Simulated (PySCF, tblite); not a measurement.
**C₄H₇FOSe: a rotation path, then NMR shifts on frames**

Aim: move C₄H₇FOSe (`CO/C=C/[Se]CF`) away from its starting geometry and see how NMR shifts follow the geometry.

The runs use tblite 0.8.0 and PySCF 2.14.0, with density-fitted response routines of our own; the level of theory stands in each step. All values are computed, except where a source is named. Atoms are numbered from 0 throughout.

## 1. The starting structure

14 atoms, charge 0, multiplicity 1; geometry from: GFN2-xTB.

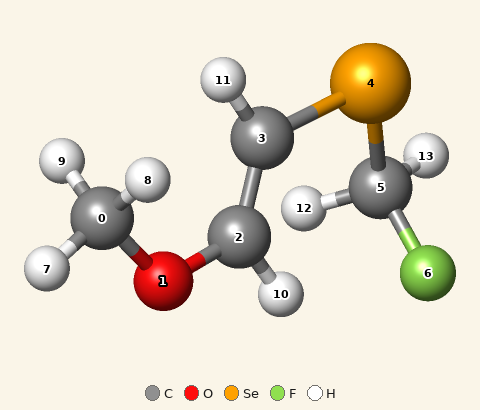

The starting geometry (carbon grey, oxygen red, selenium orange, fluorine green, hydrogen white), atoms numbered.

## 2. The rotation path with GFN2-xTB

The job: settings as JSON, then the geometry in Å.

```
{"job": {"kind": "neb", "xc": "GFN2-xTB", "basis": "xTB", "atoms": [6, 5, 4, 3], "turn": 120}, "charge": 0, "multiplicity": 1}
C     -2.620990     0.281208     0.261084
O     -1.701479    -0.585071    -0.362720
C     -0.397238    -0.458312    -0.042173
C      0.155264     0.434558     0.774784
Se     2.022015     0.538893     1.137232
C      2.747011    -0.238858    -0.507226
F      2.617180    -1.591318    -0.528399
H     -3.600288     0.009071    -0.127558
H     -2.609510     0.155051     1.347986
H     -2.407769     1.326574     0.016324
H      0.181835    -1.200479    -0.572806
H     -0.408256     1.162664     1.335960
H      2.208036     0.166754    -1.368681
H      3.813514    -0.001206    -0.545898
```

With the program's defaults for keys left out, this is: GFN2-xTB climbing-image nudged elastic band, gas phase.

Command:

```bash
$ OMP_NUM_THREADS=1 python probes_run.py task.json out
```

This one command runs all jobs of the session in turn.

Output:

```text
image   E - E0 / eV
  0       0.0000
  1       0.0194
  2       0.0545
  3       0.1069
  4       0.1432
  5       0.0933
  6       0.0319
  7       0.0630
  8       0.0001
```

The final band, with the dihedral F6–C5–Se4–C3:

```tsv
image	dihedral (°)	energy (eV)	energy (kcal/mol)
0	-76	0.000	0.0
1	-67	0.019	0.4
2	-54	0.055	1.3
3	-33	0.107	2.5
4	-6	0.143	3.3
5	29	0.093	2.2
6	60	0.032	0.7
7	87	0.063	1.5
8	76	0.000	0.0
```

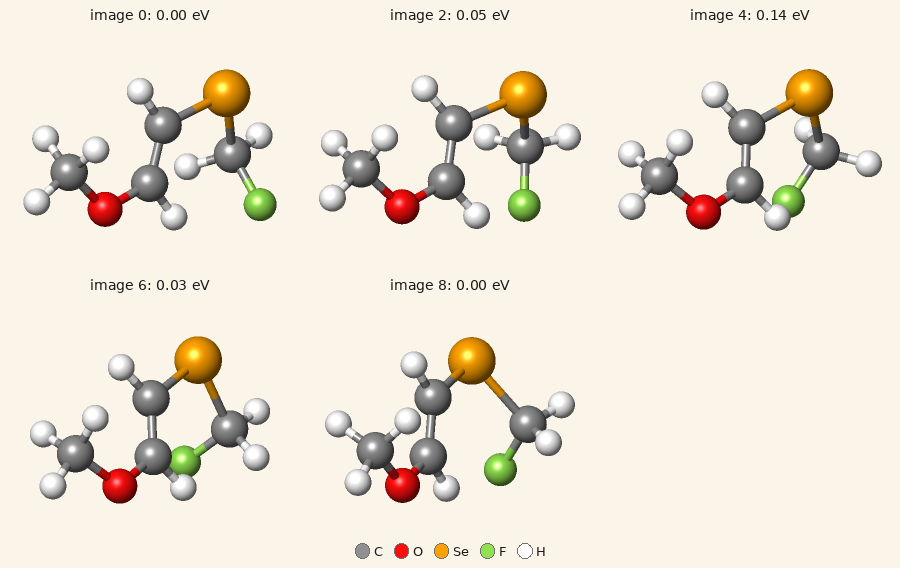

Images along the band.

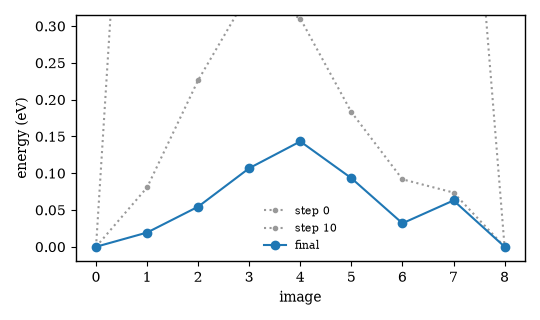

Energy along the band, early and final.

## 3. Shielding tensors: image 0, PBE0/pcSseg-1

The job: settings as JSON, then the geometry in Å.

```
{"job": {"kind": "nmr", "xc": "PBE0", "basis": "pcSseg-1", "pop": false}, "charge": 0, "multiplicity": 1}
C     -2.621000     0.281200     0.261100
O     -1.701500    -0.585100    -0.362700
C     -0.397200    -0.458300    -0.042200
C      0.155300     0.434600     0.774800
Se     2.022000     0.538900     1.137200
C      2.747000    -0.238900    -0.507200
F      2.617200    -1.591300    -0.528400
H     -3.600300     0.009100    -0.127600
H     -2.609500     0.155100     1.348000
H     -2.407800     1.326600     0.016300
H      0.181800    -1.200500    -0.572800
H     -0.408300     1.162700     1.336000
H      2.208000     0.166800    -1.368700
H      3.813500    -0.001200    -0.545900
```

Level: GIAO PBE0/pcSseg-1 NMR shielding, non-relativistic, gas phase.

Output:

```text
coarse grid: 55840 points
cycle   1  E = -2732.1874226503  dE = -1.409e-01  |g| = 9.013e-01  |ddm| = 3.471e+00
cycle   2  E = -2732.1128383178  dE =  7.458e-02  |g| = 1.004e+00  |ddm| = 1.064e+00
cycle   3  E = -2732.2557606402  dE = -1.429e-01  |g| = 2.384e-01  |ddm| = 8.148e-01
cycle   4  E = -2732.2646571240  dE = -8.896e-03  |g| = 7.241e-02  |ddm| = 1.950e-01
cycle   5  E = -2732.2655874390  dE = -9.303e-04  |g| = 2.598e-02  |ddm| = 7.196e-02
cycle   6  E = -2732.2657409964  dE = -1.536e-04  |g| = 3.544e-03  |ddm| = 2.177e-02
cycle   7  E = -2732.2657425060  dE = -1.510e-06  |g| = 1.226e-03  |ddm| = 4.334e-03
final grid: 118328 points
cycle   8  E = -2732.2657927720  dE =  2.859e-07  |g| = 1.763e-03  |ddm| = 3.467e-03
cycle   9  E = -2732.2657920069  dE =  7.651e-07  |g| = 2.597e-03  |ddm| = 4.408e-03
cycle  10  E = -2732.2657934705  dE = -1.464e-06  |g| = 2.450e-04  |ddm| = 2.537e-03
cycle  11  E = -2732.2657934840  dE = -1.353e-08  |g| = 4.133e-05  |ddm| = 2.164e-04
cycle  12  E = -2732.2657934845  dE = -4.316e-10  |g| = 8.351e-06  |ddm| = 4.751e-05
converged SCF energy = -2732.2657934845

GIAO shielding tensors (ppm)
atom      isotropic    diamagn.    paramagn.     s11        s22        s33       span
  0 C      131.320     245.482    -114.161    100.476    114.462    179.024     78.549
  1 O      209.141     395.540    -186.400     68.180    242.054    317.188    249.008
  2 C       31.764     252.928    -221.163    -67.139     58.136    104.296    171.435
  3 C       88.012     258.453    -170.441     15.533     92.876    155.627    140.095
  4 Se    1462.250    2996.270   -1534.019   1054.193   1462.101   1870.457    816.264
  5 C       89.409     242.103    -152.694     36.231     92.919    139.078    102.848
  6 F      390.596     475.365     -84.769    338.627    364.562    468.599    129.972
  7 H       27.589      27.490       0.099     23.524     25.923     33.321      9.797
  8 H       28.209      29.027      -0.819     25.040     26.072     33.513      8.473
  9 H       28.197      29.743      -1.545     25.086     26.190     33.317      8.231
 10 H       24.847      32.274      -7.426     18.906     24.854     30.782     11.876
 11 H       26.752      32.980      -6.228     22.018     27.502     30.735      8.717
 12 H       25.572      29.134      -3.562     19.498     26.706     30.510     11.012
 13 H       25.558      26.729      -1.171     19.101     26.313     31.262     12.161
```

It took 11 s on 1 thread of AMD EPYC 9R45, shared host; peak memory 0.85 GiB.

Shifts follow as δ = σ(reference) − σ, with reference shieldings (ppm) from runs at the same level and on the same kind of geometry: ¹H TMS 31.72, ¹³C TMS 186.9, ¹⁹F CFCl3 170.9, ¹⁷O H2O 336.1, ⁷⁷Se Me2Se 1758. The references are single molecules in the gas phase, so shifts against H2O, NH3, PH3, H3PO4 or CFCl3 are not on the usual liquid scales and can be off by tens of ppm. Each atom is listed at this fixed geometry, with no averaging over motion; a spectrum would average atoms that exchange fast.

```tsv
atoms	environment	σ (ppm)	δ (ppm)
C2	alkene carbon bearing oxygen	31.8	155.2
C3	β carbon of an enol-ether or enamine type C=C	88.0	98.9
C5	sp3 CH2 bonded to F and Se	89.4	97.5
C0	methyl carbon bonded to O	131.3	55.6
H10	hydrogen on an alkene carbon bearing oxygen	24.85	6.87
H13	hydrogen on an sp3 CH2 bonded to F and Se	25.56	6.16
H12	hydrogen on an sp3 CH2 bonded to F and Se	25.57	6.15
H11	hydrogen on a β carbon of an enol-ether or enamine type C=C	26.75	4.97
H7	hydrogen on a methyl carbon bonded to O	27.59	4.13
H9	hydrogen on a methyl carbon bonded to O	28.20	3.52
H8	hydrogen on a methyl carbon bonded to O	28.21	3.51
O1	ether oxygen	209.1	126.9
Se4	selenium bonded to 2 C	1462	296
F6	fluorine on an sp3 carbon	390.6	-219.6
```

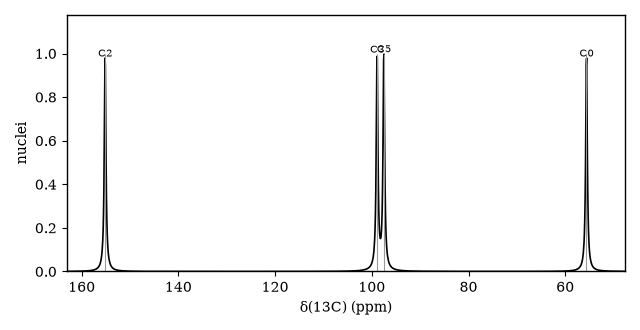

¹³C lines at the computed shifts, without couplings. Lines are broadened to a width of 0.40 ppm (Lorentzian).

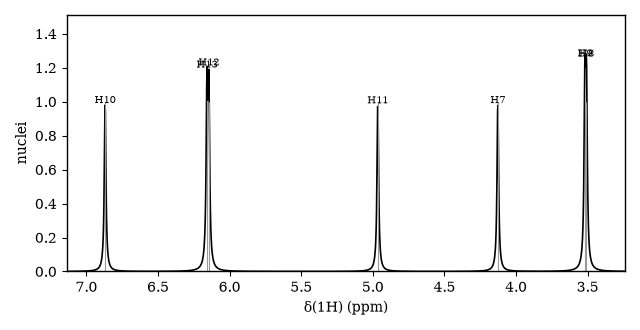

¹H lines at the computed shifts, without couplings. Lines are broadened to a width of 0.01 ppm (Lorentzian).

## 4. Shielding tensors: image 2, PBE0/pcSseg-1

The job: settings as JSON, then the geometry in Å.

```
{"job": {"kind": "nmr", "xc": "PBE0", "basis": "pcSseg-1", "pop": false}, "charge": 0, "multiplicity": 1}
C     -2.662000     0.265600     0.273800
O     -1.773000    -0.716100    -0.210300
C     -0.470200    -0.598500     0.096600
C      0.141800     0.421500     0.696400
Se     1.993400     0.367900     1.165800
C      2.846800    -0.142300    -0.540100
F      2.305100    -1.272400    -1.057100
H     -3.659400    -0.073200    -0.000300
H     -2.591000     0.355000     1.362200
H     -2.468300     1.240900    -0.182400
H      0.070900    -1.468600    -0.247500
H     -0.368300     1.302600     1.053400
H      2.734600     0.657300    -1.277200
H      3.898800    -0.340200    -0.315500
```

Level: GIAO PBE0/pcSseg-1 NMR shielding, non-relativistic, gas phase.

Output:

```text
coarse grid: 55840 points
cycle   1  E = -2732.1888492765  dE = -1.565e-01  |g| = 8.923e-01  |ddm| = 3.457e+00
cycle   2  E = -2732.1178656607  dE =  7.098e-02  |g| = 9.811e-01  |ddm| = 1.001e+00
cycle   3  E = -2732.2542889344  dE = -1.364e-01  |g| = 2.415e-01  |ddm| = 7.781e-01
cycle   4  E = -2732.2635760734  dE = -9.287e-03  |g| = 6.979e-02  |ddm| = 1.913e-01
cycle   5  E = -2732.2644075130  dE = -8.314e-04  |g| = 2.585e-02  |ddm| = 6.928e-02
cycle   6  E = -2732.2645617894  dE = -1.543e-04  |g| = 3.464e-03  |ddm| = 2.248e-02
cycle   7  E = -2732.2645633489  dE = -1.559e-06  |g| = 1.176e-03  |ddm| = 4.203e-03
final grid: 118328 points
cycle   8  E = -2732.2645646414  dE =  2.232e-07  |g| = 1.644e-03  |ddm| = 3.268e-03
cycle   9  E = -2732.2645640478  dE =  5.935e-07  |g| = 2.358e-03  |ddm| = 3.904e-03
cycle  10  E = -2732.2645652365  dE = -1.189e-06  |g| = 2.022e-04  |ddm| = 2.215e-03
cycle  11  E = -2732.2645652455  dE = -9.012e-09  |g| = 3.815e-05  |ddm| = 1.863e-04
cycle  12  E = -2732.2645652459  dE = -3.602e-10  |g| = 8.018e-06  |ddm| = 4.410e-05
converged SCF energy = -2732.2645652459

GIAO shielding tensors (ppm)
atom      isotropic    diamagn.    paramagn.     s11        s22        s33       span
  0 C      131.364     245.521    -114.157    100.489    114.263    179.339     78.850
  1 O      200.133     395.039    -194.906     57.345    228.586    314.469    257.124
  2 C       21.035     252.750    -231.716    -81.802     43.338    101.568    183.370
  3 C       93.812     257.914    -164.103     22.394    104.373    154.669    132.275
  4 Se    1513.394    2997.117   -1483.723   1235.830   1359.501   1944.851    709.021
  5 C       92.604     238.026    -145.421     42.813     92.773    142.227     99.414
  6 F      399.678     477.382     -77.704    339.469    388.818    470.747    131.278
  7 H       27.593      27.403       0.190     23.565     25.954     33.260      9.695
  8 H       28.263      29.021      -0.758     25.096     26.277     33.415      8.319
  9 H       28.099      29.847      -1.749     24.910     26.088     33.298      8.388
 10 H       24.566      31.479      -6.913     18.845     24.042     30.812     11.967
 11 H       26.673      33.132      -6.459     21.277     28.082     30.660      9.383
 12 H       25.412      27.647      -2.235     18.310     26.788     31.139     12.829
 13 H       26.016      26.481      -0.465     20.295     25.985     31.768     11.473
```

Run time: 10 s. Hardware: 1 thread of AMD EPYC 9R45, shared host; peak memory 0.9 GiB.

In short: δ C2 165.9, C5 94.3, C3 93.1, C0 55.6, H10 7.15, H12 6.30 ppm.

## 5. Nuclear shieldings: image 4, PBE0/pcSseg-1

The job: settings as JSON, then the geometry in Å.

```
{"job": {"kind": "nmr", "xc": "PBE0", "basis": "pcSseg-1", "pop": false}, "charge": 0, "multiplicity": 1}
C     -2.667600     0.184800     0.299200
O     -1.753800    -0.818200    -0.083600
C     -0.448800    -0.615600     0.171400
C      0.120100     0.484700     0.659300
Se     1.979700     0.645500     1.049500
C      2.875200    -0.132400    -0.563600
F      1.989100    -0.683100    -1.418900
H     -3.654200    -0.193300     0.037900
H     -2.618700     0.368900     1.377100
H     -2.480700     1.120600    -0.235900
H      0.122800    -1.486300    -0.115700
H     -0.432300     1.364700     0.949800
H      3.404300     0.670400    -1.084600
H      3.564300    -0.911200    -0.224000
```

Level: GIAO PBE0/pcSseg-1 NMR shielding, non-relativistic, gas phase.

Output:

```text
coarse grid: 55840 points
cycle   1  E = -2732.1811898595  dE = -1.572e-01  |g| = 8.878e-01  |ddm| = 3.456e+00
cycle   2  E = -2732.1088593364  dE =  7.233e-02  |g| = 9.758e-01  |ddm| = 1.011e+00
cycle   3  E = -2732.2460609307  dE = -1.372e-01  |g| = 2.437e-01  |ddm| = 7.897e-01
cycle   4  E = -2732.2557669981  dE = -9.706e-03  |g| = 6.706e-02  |ddm| = 1.956e-01
cycle   5  E = -2732.2565132000  dE = -7.462e-04  |g| = 2.659e-02  |ddm| = 6.801e-02
cycle   6  E = -2732.2566783455  dE = -1.651e-04  |g| = 3.459e-03  |ddm| = 2.325e-02
cycle   7  E = -2732.2566799609  dE = -1.615e-06  |g| = 1.109e-03  |ddm| = 4.038e-03
final grid: 118328 points
cycle   8  E = -2732.2566847794  dE =  1.492e-07  |g| = 1.491e-03  |ddm| = 2.870e-03
cycle   9  E = -2732.2566843570  dE =  4.223e-07  |g| = 2.087e-03  |ddm| = 3.298e-03
cycle  10  E = -2732.2566852497  dE = -8.926e-07  |g| = 1.969e-04  |ddm| = 1.841e-03
cycle  11  E = -2732.2566852578  dE = -8.095e-09  |g| = 3.603e-05  |ddm| = 1.739e-04
cycle  12  E = -2732.2566852581  dE = -3.183e-10  |g| = 8.704e-06  |ddm| = 4.342e-05
converged SCF energy = -2732.2566852581

GIAO shielding tensors (ppm)
atom      isotropic    diamagn.    paramagn.     s11        s22        s33       span
  0 C      131.527     245.530    -114.003    100.663    114.899    179.020     78.358
  1 O      202.094     394.854    -192.759     60.916    231.905    313.462    252.546
  2 C       22.377     251.944    -229.567    -79.559     46.301    100.388    179.947
  3 C       97.030     257.928    -160.898     24.203    113.629    153.258    129.056
  4 Se    1594.566    2997.508   -1402.942   1241.926   1526.906   2014.867    772.941
  5 C      101.740     235.715    -133.975     58.449     91.853    154.916     96.466
  6 F      417.708     478.130     -60.423    338.473    420.153    494.498    156.025
  7 H       27.620      27.396       0.224     23.591     25.972     33.298      9.707
  8 H       28.280      28.921      -0.641     25.088     26.156     33.595      8.507
  9 H       28.128      29.879      -1.751     24.926     26.286     33.171      8.245
 10 H       24.981      31.582      -6.601     19.900     23.934     31.109     11.209
 11 H       27.042      33.048      -6.006     21.141     28.673     31.312     10.171
 12 H       25.545      26.539      -0.995     19.355     26.003     31.276     11.921
 13 H       25.859      26.767      -0.908     20.371     25.748     31.457     11.086
```

Run time: 10 s. Hardware: 1 thread of AMD EPYC 9R45, shared host; peak memory 0.95 GiB.

In short: δ C2 164.5, C3 89.9, C5 85.2, C0 55.4, H10 6.74, H12 6.17 ppm.

## 6. NMR shieldings: image 6, PBE0/pcSseg-1

The job: settings as JSON, then the geometry in Å.

```
{"job": {"kind": "nmr", "xc": "PBE0", "basis": "pcSseg-1", "pop": false}, "charge": 0, "multiplicity": 1}
C     -2.629100     0.046600     0.389800
O     -1.637800    -0.871500    -0.008300
C     -0.346700    -0.490600     0.096300
C      0.124600     0.652700     0.583800
Se     1.961000     1.145700     0.658100
C      2.766700    -0.189300    -0.529600
F      2.247100    -0.101800    -1.779100
H     -3.582900    -0.436300     0.186200
H     -2.554900     0.276400     1.457300
H     -2.557400     0.974900    -0.185600
H      0.290300    -1.270100    -0.295300
H     -0.503500     1.436200     0.978100
H      3.837600     0.025900    -0.583500
H      2.584200    -1.199300    -0.150400
```

With the program's defaults for keys left out, this is: GIAO PBE0/pcSseg-1 NMR shielding, non-relativistic, gas phase.

Output:

```text
coarse grid: 55840 points
cycle   1  E = -2732.1822840782  dE = -1.328e-01  |g| = 9.028e-01  |ddm| = 3.474e+00
cycle   2  E = -2732.1072538497  dE =  7.503e-02  |g| = 1.006e+00  |ddm| = 1.074e+00
cycle   3  E = -2732.2519228328  dE = -1.447e-01  |g| = 2.364e-01  |ddm| = 8.162e-01
cycle   4  E = -2732.2607062440  dE = -8.783e-03  |g| = 7.140e-02  |ddm| = 1.941e-01
cycle   5  E = -2732.2616044044  dE = -8.982e-04  |g| = 2.627e-02  |ddm| = 7.167e-02
cycle   6  E = -2732.2617616695  dE = -1.573e-04  |g| = 3.528e-03  |ddm| = 2.191e-02
cycle   7  E = -2732.2617631526  dE = -1.483e-06  |g| = 1.189e-03  |ddm| = 4.229e-03
final grid: 118328 points
cycle   8  E = -2732.2617580029  dE =  2.589e-07  |g| = 1.711e-03  |ddm| = 3.310e-03
cycle   9  E = -2732.2617572903  dE =  7.126e-07  |g| = 2.521e-03  |ddm| = 4.253e-03
cycle  10  E = -2732.2617586489  dE = -1.359e-06  |g| = 2.581e-04  |ddm| = 2.457e-03
cycle  11  E = -2732.2617586638  dE = -1.489e-08  |g| = 4.014e-05  |ddm| = 2.233e-04
cycle  12  E = -2732.2617586642  dE = -4.147e-10  |g| = 8.068e-06  |ddm| = 4.618e-05
converged SCF energy = -2732.2617586642

GIAO shielding tensors (ppm)
atom      isotropic    diamagn.    paramagn.     s11        s22        s33       span
  0 C      131.226     245.565    -114.339    100.454    114.361    178.863     78.410
  1 O      213.025     395.478    -182.453     73.407    244.811    320.856    247.449
  2 C       33.440     252.283    -218.843    -68.049     60.838    107.531    175.580
  3 C       94.051     258.645    -164.594     18.511    107.270    156.371    137.860
  4 Se    1472.949    2996.467   -1523.518   1055.363   1498.485   1864.998    809.635
  5 C       98.130     240.415    -142.286     40.233     92.386    161.770    121.536
  6 F      407.005     476.704     -69.700    344.346    404.682    471.987    127.641
  7 H       27.581      27.499       0.083     23.520     25.900     33.322      9.802
  8 H       28.170      29.047      -0.876     24.970     26.049     33.492      8.522
  9 H       28.204      29.731      -1.527     25.092     26.270     33.250      8.158
 10 H       25.134      32.821      -7.687     19.966     24.385     31.051     11.085
 11 H       27.234      32.907      -5.673     22.221     28.330     31.150      8.929
 12 H       25.816      26.494      -0.678     19.966     25.947     31.534     11.569
 13 H       25.118      28.531      -3.413     19.470     25.772     30.110     10.640
```

Run time: 11 s. Hardware: 1 thread of AMD EPYC 9R45, shared host; peak memory 0.8 GiB.

In short: δ C2 153.5, C3 92.9, C5 88.8, C0 55.7, H13 6.60, H10 6.58 ppm.

## 7. Shielding tensors: image 8, PBE0/pcSseg-1

The job: settings as JSON, then the geometry in Å.

```
{"job": {"kind": "nmr", "xc": "PBE0", "basis": "pcSseg-1", "pop": false}, "charge": 0, "multiplicity": 1}
C     -2.592100    -0.065100     0.555200
O     -1.663800    -0.734300    -0.266500
C     -0.411100    -0.238400    -0.334600
C      0.084400     0.805000     0.325500
Se     1.886400     1.403300     0.181100
C      2.770400    -0.265100    -0.336100
F      2.552100    -0.567100    -1.643100
H     -3.520900    -0.626400     0.475600
H     -2.259100    -0.051700     1.597900
H     -2.753300     0.962600     0.215500
H      0.180200    -0.836500    -1.013500
H     -0.498400     1.431700     0.981700
H      3.846300    -0.132900    -0.193300
H      2.378300    -1.085600     0.272500
```

Method: GIAO PBE0/pcSseg-1 NMR shielding, non-relativistic, gas phase.

Output:

```text
coarse grid: 55840 points
cycle   1  E = -2732.1874306798  dE = -1.400e-01  |g| = 9.014e-01  |ddm| = 3.472e+00
cycle   2  E = -2732.1127492282  dE =  7.468e-02  |g| = 1.004e+00  |ddm| = 1.065e+00
cycle   3  E = -2732.2558085168  dE = -1.431e-01  |g| = 2.384e-01  |ddm| = 8.152e-01
cycle   4  E = -2732.2647040310  dE = -8.896e-03  |g| = 7.244e-02  |ddm| = 1.950e-01
cycle   5  E = -2732.2656353371  dE = -9.313e-04  |g| = 2.598e-02  |ddm| = 7.199e-02
cycle   6  E = -2732.2657889015  dE = -1.536e-04  |g| = 3.544e-03  |ddm| = 2.176e-02
cycle   7  E = -2732.2657904110  dE = -1.509e-06  |g| = 1.227e-03  |ddm| = 4.334e-03
final grid: 118328 points
cycle   8  E = -2732.2658026708  dE =  2.850e-07  |g| = 1.764e-03  |ddm| = 3.515e-03
cycle   9  E = -2732.2658018948  dE =  7.760e-07  |g| = 2.606e-03  |ddm| = 4.411e-03
cycle  10  E = -2732.2658033679  dE = -1.473e-06  |g| = 2.510e-04  |ddm| = 2.549e-03
cycle  11  E = -2732.2658033821  dE = -1.421e-08  |g| = 3.967e-05  |ddm| = 2.194e-04
cycle  12  E = -2732.2658033825  dE = -3.893e-10  |g| = 8.275e-06  |ddm| = 4.635e-05
converged SCF energy = -2732.2658033825

GIAO shielding tensors (ppm)
atom      isotropic    diamagn.    paramagn.     s11        s22        s33       span
  0 C      131.282     245.506    -114.224    100.413    114.519    178.913     78.500
  1 O      209.116     395.537    -186.422     67.963    242.005    317.379    249.416
  2 C       31.910     252.992    -221.082    -66.839     58.352    104.216    171.055
  3 C       87.991     258.455    -170.464     15.552     92.612    155.808    140.256
  4 Se    1461.959    2996.333   -1534.374   1051.458   1464.258   1870.161    818.702
  5 C       89.420     242.068    -152.649     36.313     92.793    139.153    102.839
  6 F      390.383     475.519     -85.137    338.540    364.041    468.568    130.027
  7 H       27.589      27.482       0.107     23.516     25.925     33.325      9.809
  8 H       28.200      29.664      -1.464     25.087     26.240     33.273      8.186
  9 H       28.208      29.099      -0.892     25.050     26.029     33.544      8.494
 10 H       24.842      32.313      -7.471     18.915     24.851     30.760     11.845
 11 H       26.742      32.972      -6.230     22.003     27.470     30.752      8.749
 12 H       25.556      26.710      -1.153     19.114     26.299     31.255     12.141
 13 H       25.586      29.079      -3.494     19.547     26.691     30.518     10.971
```

Run time: 11 s. Hardware: 1 thread of AMD EPYC 9R45, shared host; peak memory 0.85 GiB.

Key values: δ C2 155.0, C3 98.9, C5 97.5, C0 55.6, H10 6.88, H12 6.16 ppm.

## 8. Run by run: NMR shifts

Shifts (ppm) of some atoms, chosen among heavy atoms and hydrogens apart, with basis size and wall time:

```tsv
frame	C2	C5	H10	H13	O1	Se4	F6	functions	time
image 0	155.2	97.5	6.87	6.16	126.9	296	-219.6	178	11 s
image 2	165.9	94.3	7.15	5.70	135.9	245	-228.7	178	10 s
image 4	164.5	85.2	6.74	5.86	134.0	164	-246.8	178	10 s
image 6	153.5	88.8	6.58	6.60	123.1	285	-236.1	178	11 s
image 8	155.0	97.5	6.88	6.13	127.0	296	-219.4	178	11 s
```

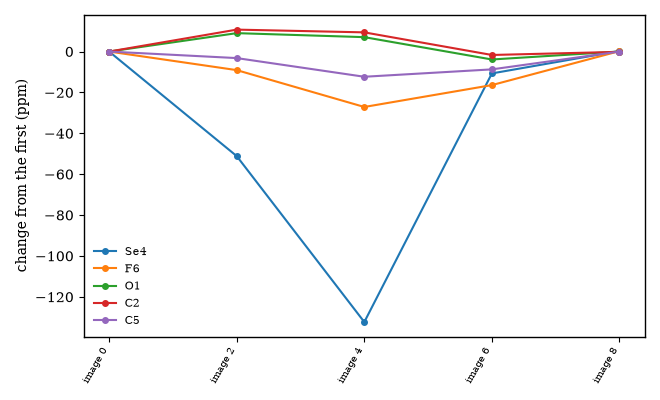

How five of the tabulated atoms move from run to run.

## 9. Results

| quantity | value |
| --- | --- |
| barrier | 0.143 eV (3.3 kcal/mol) at image 4 |
| end to end (GFN2-xTB) | 0.000 eV |
| ¹³C shifts against TMS (PBE0/pcSseg-1, image 0) | 155.2, 98.9, 97.5, 55.6 ppm |
| ¹H shifts against TMS (PBE0/pcSseg-1, image 0) | 6.87, 6.16, 6.15, 4.97, 4.13, 3.52, 3.51 ppm |
| ¹⁷O shifts against H2O (PBE0/pcSseg-1, image 0) | 126.9 ppm |
| ⁷⁷Se shifts against Me2Se (PBE0/pcSseg-1, image 0) | 296 ppm |
| ¹⁹F shifts against CFCl3 (PBE0/pcSseg-1, image 0) | -219.6 ppm |
| range of the shift of Se4 | 164 to 296 ppm |

**Reading.** Along the band the dihedral turns by 152°, and the top (dihedral -6°) lies 3.3 kcal/mol above the start (GFN2-xTB, rough), so at room temperature this motion is fast. The top was not checked by a frequency run. Shifts at one fixed geometry are not the observed spectrum, which averages over the motion. In the first frame run (image 0): The widest tensor belongs to Se4: span 816 ppm, with a paramagnetic part of -1534 ppm. Across the 5 runs the shift of Se4 moves most, between 164 (image 4) and 296 ppm (image 8). Spin-orbit coupling is left out, which matters for shieldings and couplings at and beside the heavy atoms.
